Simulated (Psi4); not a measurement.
Run report: SnH4, excited-state calculation

- system: SnH4, SMILES [H][Sn]([H])([H])[H]
- method: TDA (B3LYP)/def2-TZVP, RKS, core potentials def2 (Psi4 1.11)

The geometry comes from this level: GFN2-xTB.

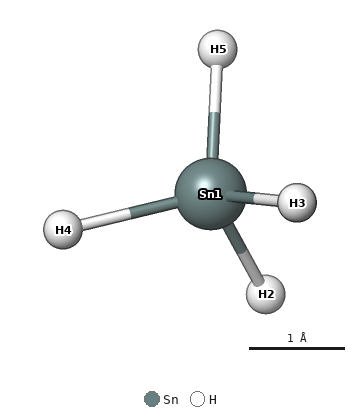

The structure as given in the input (ball-and-stick view, seen at a tilt; atoms are numbered from 1 in the order of the input). Sticks mark near contacts. Bond lengths as drawn: H–Sn 1.64 Å.

The input (job.py):
```python
import psi4

psi4.set_memory(1600000000)
psi4.set_num_threads(1)
psi4.core.set_output_file('output.dat', False)

molecule = psi4.geometry("""
0 1
Sn    -0.000990    -0.000230    -0.000480
H      0.011990    -0.018470     1.638220
H      1.540690     0.010760    -0.554870
H     -0.779740     1.342080    -0.527140
H     -0.771950    -1.334140    -0.555740
symmetry c1
""")

options = {'basis': 'def2-TZVP', 'reference': 'rks', 'puream': True, 'scf_type': 'pk', 'dft_radial_points': 99, 'dft_spherical_points': 590, 'save_jk': True}
psi4.set_options(options)

from psi4.driver.procrouting.response.scf_response import tdscf_excitations
e, wfn = psi4.energy('b3lyp', return_wfn=True)
states = tdscf_excitations(wfn, states=4, tda=True)
for k, s in enumerate(states, 1):
    print(f"root {k}: {s['EXCITATION ENERGY'] * 27.211386:.4f} eV  f = {s['OSCILLATOR STRENGTH (LEN)']:.4f}  {s['SYMMETRY']}")
print(f'b3lyp energy: {e:.10f} Eh')
```

Run on 1 thread of Intel Xeon (Sapphire Rapids), 16 GiB of memory available, shared host.

Launch command:
```bash
python job.py
```

Log:
```
=> Loading Basis Set <=

    Name: DEF2-TZVP
    Role: ORBITAL
    Keyword: BASIS

    !!!  WARNING: ECP capability is in beta. Please check occupations closely.  !!!

         ---------------------------------------------------------
                                   SCF
                              RKS Reference
                        1 Threads,   1525 MiB Core
         ---------------------------------------------------------

  ==> Geometry <==

    Molecular point group: c1
    Full point group: C1

    Geometry (in Angstrom), charge = 0, multiplicity = 1:

       Center              X                  Y                   Z               Mass
    ------------   -----------------  -----------------  -----------------  -----------------
         SN          -0.000040253312    -0.000009351780    -0.000019435437   119.902201630000
         H            0.012939746688    -0.018249351780     1.638680564563     1.007825032230
         H            1.541639746688     0.010980648220    -0.554409435437     1.007825032230
         H           -0.778790253312     1.342300648220    -0.526679435437     1.007825032230
         H           -0.771000253312    -1.333919351780    -0.555279435437     1.007825032230

  Running in c1 symmetry.

  Rotational constants: A =      2.33826  B =      2.33704  C =      2.33461 [cm^-1]
  Rotational constants: A =  70099.12594  B =  70062.71890  C =  69989.89717 [MHz]
  Nuclear repulsion =   29.608922089692939

  Charge       = 0
  Multiplicity = 1
  Electrons    = 26
  Nalpha       = 13
  Nbeta        = 13

  ==> Algorithm <==

  SCF Algorithm Type is PK.
  DIIS enabled.
  MOM disabled.
  Fractional occupation disabled.
  Guess Type is SAD.
  Energy threshold   = 1.00e-06
  Density threshold  = 1.00e-06
  Integral threshold = 1.00e-12

  ==> Primary Basis <==

  Basis Set: DEF2-TZVP
    Blend: DEF2-TZVP
    Number of shells: 32
    Number of basis functions: 74
    Number of Cartesian functions: 83
    Spherical Harmonics?: true
    Max angular momentum: 3

  Core potential: DEF2-TZVP
    Number of shells: 4
    Number of ECP primitives: 18
    Number of ECP core electrons: 28
    Max angular momentum: 3

  ==> DFT Potential <==

   => LibXC <=

    Version 7.1.2

   => Composite Functional: B3LYP <=

    B3LYP Hyb-GGA Exchange-Correlation Functional

    Deriv               =              1
    GGA                 =           TRUE
    Meta                =          FALSE

    Exchange Hybrid     =           TRUE
    MP2 Hybrid          =          FALSE

   => Exchange Functionals <=

    0.0800   Slater exchange
    0.7200         Becke 88

   => Exact (HF) Exchange <=

    0.2000               HF

   => Correlation Functionals <=

    0.1900   Vosko, Wilk & Nusair (VWN5_RPA)
    0.8100   Lee, Yang & Parr

   => LibXC Density Thresholds  <==

    XC_HYB_GGA_XC_B3LYP:  1.00E-15

   => Molecular Quadrature <=

    Radial Scheme          =       TREUTLER
    Pruning Scheme         =           NONE
    Nuclear Scheme         =       TREUTLER

    Blocking Scheme        =         OCTREE
    BS radius alpha        =              1
    Pruning alpha          =              1
    Radial Points          =             99
    Spherical Points       =            590
    Total Points           =         280006
    Total Blocks           =           2076
    Max Points             =            256
    Max Functions          =             74
    Weights Tolerance      =       1.00E-15

  ==> Integral Setup <==

  Using in-core PK algorithm.
   Calculation information:
      Number of atoms:                   5
      Number of AO shells:              32
      Number of primitives:             53
      Number of atomic orbitals:        83
      Number of basis functions:        74

      Integral cutoff                 1.00e-12
      Number of threads:                 1

  Performing in-core PK
  Using 7703400 doubles for integral storage.
  We computed 139614 shell quartets total.
  Whereas there are 139656 unique shell quartets.

  ==> DiskJK: Disk-Based J/K Matrices <==

    J tasked:                  Yes
    K tasked:                  Yes
    wK tasked:                  No
    Memory [MiB]:              599
    Schwarz Cutoff:          1E-12

  Cached 100.0% of DFT collocation blocks in 0.532 [GiB].

  Minimum eigenvalue in the overlap matrix is 3.8960013683E-03.
  Reciprocal condition number of the overlap matrix is 8.1233939568E-04.
    Using symmetric orthogonalization.

  ==> Pre-Iterations <==

  SCF Guess: Superposition of Atomic Densities via on-the-fly atomic UHF (no occupation information).

 WARNING: Atomic UHF is not converging! Try casting from a smaller basis or call Rob at CCMST.
   -------------------------
    Irrep   Nso     Nmo
   -------------------------
     A         74      74
   -------------------------
    Total      74      74
   -------------------------

  ==> Iterations <==

                        Total Energy        Delta E     RMS |[F,P]|

   @RKS iter SAD:  -215.47132927709481   -2.15471e+02   0.00000e+00
   @RKS iter   1:  -216.56698167840923   -1.09565e+00   8.14144e-03 ADIIS/DIIS
   @RKS iter   2:  -216.59871153066456   -3.17299e-02   9.08672e-03 ADIIS/DIIS
   @RKS iter   3:  -216.74157024277955   -1.42859e-01   3.07889e-04 ADIIS/DIIS
   @RKS iter   4:  -216.74192594092969   -3.55698e-04   5.00673e-05 DIIS
   @RKS iter   5:  -216.74193634652974   -1.04056e-05   6.53052e-06 DIIS
   @RKS iter   6:  -216.74193651910596   -1.72576e-07   7.45782e-07 DIIS
  Energy and wave function converged.

  ==> Post-Iterations <==

   Electrons on quadrature grid:
      Ntotal   =   26.0000000439 ; deviation = 4.394e-08

    Orbital Energies [Eh]
    ---------------------

    Doubly Occupied:

       1A     -5.092081     2A     -3.432288     3A     -3.432281
       4A     -3.432278     5A     -1.019169     6A     -1.019160
       7A     -1.019138     8A     -1.012519     9A     -1.012512
      10A     -0.536293    11A     -0.333396    12A     -0.333289
      13A     -0.333065

    Virtual:

      14A      0.024829    15A      0.025042    16A      0.025103
      17A      0.032626    18A      0.096802    19A      0.096825
      20A      0.096838    21A      0.155145    22A      0.155171
      23A      0.196294    24A      0.294524    25A      0.294626
      26A      0.294650    27A      0.393345    28A      0.434198
      29A      0.434394    30A      0.434481    31A      0.664151
      32A      0.664214    33A      0.664344    34A      0.682991
      35A      0.683006    36A      0.683061    37A      0.885028
      38A      0.885195    39A      0.885705    40A      0.958772
      41A      1.065281    42A      1.065304    43A      1.179037
      44A      1.179132    45A      1.179359    46A      1.662832
      47A      1.663294    48A      1.663558    49A      1.720642
      50A      1.721084    51A      1.798731    52A      1.799776
      53A      1.800123    54A      1.965816    55A      2.220857
      56A      2.264786    57A      2.265401    58A      2.265780
      59A      2.378139    60A      2.378650    61A      2.378826
      62A      2.378998    63A      2.379310    64A      2.379796
      65A      2.736307    66A      2.845111    67A      2.845676
      68A      2.845866    69A      3.568438    70A     36.380384
      71A     36.924822    72A     36.925077    73A     36.925713
      74A    112.876224

    Final Occupation by Irrep:
              A
    DOCC [    13 ]
    NA   [    13 ]
    NB   [    13 ]

  @RKS Final Energy:  -216.74193651910596

   => Energetics <=

    Nuclear Repulsion Energy =             29.6089220896929390
    One-Electron Energy =                -437.4648315641089766
    Two-Electron Energy =                 207.0302074819003053
    DFT Exchange-Correlation Energy =     -15.9162345265902569
    Empirical Dispersion Energy =           0.0000000000000000
    VV10 Nonlocal Energy =                  0.0000000000000000
    Total Energy =                       -216.7419365191059626

Computation Completed

Properties will be evaluated at   0.000000,   0.000000,   0.000000 [a0]

Properties computed using the SCF density matrix

 Multipole Moments:

 ------------------------------------------------------------------------------------
     Multipole            Electronic (a.u.)      Nuclear  (a.u.)        Total (a.u.)
 ------------------------------------------------------------------------------------

 L = 1.  Multiply by 2.5417464519 to convert [e a0] to [Debye]
 Dipole X            :         -0.0095286            0.0073764           -0.0021523
 Dipole Y            :         -0.0024495            0.0017137           -0.0007358
 Dipole Z            :         -0.0046508            0.0035615           -0.0010893
 Magnitude           :                                                    0.0025219

 ------------------------------------------------------------------------------------

	total time  =          5 seconds =       0.08 minutes

******************************************************************************************
**********                               WARNING                                **********
**********       The names of excited state variables changed between 1.5       **********
**********     and 1.6. For a quick solution, remove the symmetry specifier     **********
**********   from the variable name. For full details, see 'Notes on Psivars'   **********
**********                        in the documentation.                         **********
******************************************************************************************

         ---------------------------------------------------------
                         TDSCF excitation energies
         ---------------------------------------------------------

  ==> Options <==

     Residual threshold  : 1.0000e-04
     Initial guess       : denominators
     Reference           : RHF
     Solver type         : TDA (Davidson)

  ==> Requested Excitations <==

      4 singlet states with A symmetry

  ==> Seeking the lowest 4 singlet states with A symmetry

                         Generalized Davidson Solver

  ==> Options <==

    Max number of iterations        = 60
    Eigenvector tolerance           = 1.0000e-04
    Max number of expansion vectors = 800

  => Iterations <=
                           Max[D[value]]     Max[|R|]   # vectors
  DavidsonSolver iter   1:   3.23546e-01  3.33252e-02     16
  DavidsonSolver iter   2:   1.06111e-03  3.55276e-03     20
  DavidsonSolver iter   3:   1.68281e-05  9.07103e-04     24
  DavidsonSolver iter   4:   5.11016e-07  1.34630e-04     28
  DavidsonSolver iter   5:   1.75490e-08  3.17587e-05     29      Converged

******************************************************************************************
**********                               WARNING                                **********
**********  Length-gauge rotatory strengths are **NOT** gauge-origin invariant  **********
******************************************************************************************

                                    Excitation Energy         Total Energy        Oscillator Strength             Rotatory Strength
     #   Sym: GS->ES (Trans)        au              eV              au          au (length)    au (velocity)    au (length)    au (velocity)
    ---- -------------------- --------------- --------------- --------------- --------------- --------------- --------------- ---------------
     1        A->A (1 A)       0.31598         8.59823        -216.42596       0.0000          0.0000         -0.0000          0.0000
     2        A->A (1 A)       0.31606         8.60047        -216.42588       0.0000          0.0000          0.0001         -0.0000
     3        A->A (1 A)       0.31628         8.60651        -216.42565       0.0000          0.0000         -0.0000          0.0000
     4        A->A (1 A)       0.32248         8.77510        -216.41946       0.0000          0.0000         -0.0000         -0.0000

Contributing excitations
Only contributions with abs(coeff) > 1.00e-01 will be printed:

Excited State    1 (1 A):   0.31598 au   144.20 nm f = 0.0000
  Sums of squares: Xssq =  1.000000e+00
     12a  ->  14a     0.698426 (48.780%)
     13a  ->  15a     0.704465 (49.627%)

Excited State    2 (1 A):   0.31606 au   144.16 nm f = 0.0000
  Sums of squares: Xssq =  1.000000e+00
     11a  ->  14a    -0.698653 (48.812%)
     13a  ->  16a    -0.704538 (49.637%)

Excited State    3 (1 A):   0.31628 au   144.06 nm f = 0.0000
  Sums of squares: Xssq =  1.000000e+00
     11a  ->  15a    -0.692940 (48.017%)
     11a  ->  16a    -0.113293 ( 1.284%)
     12a  ->  15a    -0.117726 ( 1.386%)
     12a  ->  16a     0.696747 (48.546%)

Excited State    4 (1 A):   0.32248 au   141.29 nm f = 0.0000
  Sums of squares: Xssq =  1.000000e+00
     11a  ->  14a     0.596591 (35.592%)
     12a  ->  14a    -0.269238 ( 7.249%)
     12a  ->  15a     0.230888 ( 5.331%)
     13a  ->  14a     0.317161 (10.059%)
     13a  ->  15a     0.354773 (12.586%)
     13a  ->  16a    -0.528433 (27.924%)

******************************************************************************************
**********                               WARNING                                **********
**********       The names of excited state variables changed between 1.5       **********
**********     and 1.6. For a quick solution, remove the symmetry specifier     **********
**********   from the variable name. For full details, see 'Notes on Psivars'   **********
**********                        in the documentation.                         **********
******************************************************************************************
```

Standard output:
```
root 1: 8.5982 eV  f = 0.0000  A
root 2: 8.6005 eV  f = 0.0000  A
root 3: 8.6065 eV  f = 0.0000  A
root 4: 8.7751 eV  f = 0.0000  A
b3lyp energy: -216.7419365191 Eh
```

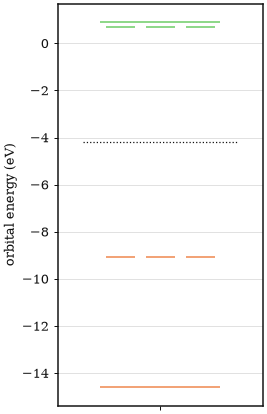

Orbital energies near the frontier; the dotted line parts filled from empty levels, and levels within 0.02 eV of each other stand side by side. Highest filled −9.06 eV, lowest empty 0.68 eV, 9.74 eV apart.

Summary:

- outcome: converged
- total energy: −216.741937 hartree
- basis functions: 74
- HOMO: −9.06 eV
- LUMO: 0.68 eV
- dipole moment: 0.01 D
- lowest excitation: 8.60 eV
- wall time: 18 s
- peak memory: 0.83 GiB
